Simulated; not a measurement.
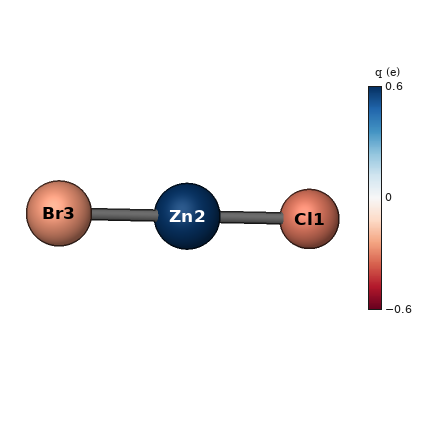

Atoms are coloured by their Mulliken charges. Geometry: relaxed with PBE0-D4/def2-TZVP with one coordinate held away from its value at the minimum. Method: RKS PBE0-D4/def2-TZVP.

Give the Mulliken charges atom by atom.

```
atom  value (e)
 Cl1      −0.32
 Zn2       0.59
 Br3      −0.27
```

Mulliken values depend strongly on the basis set and can even reverse the polarity of a bond.

Time and hardware: the run behind this (3 atoms in its input) needed 9 s of wall time on 4 threads (processor not recorded). The program was a development build.
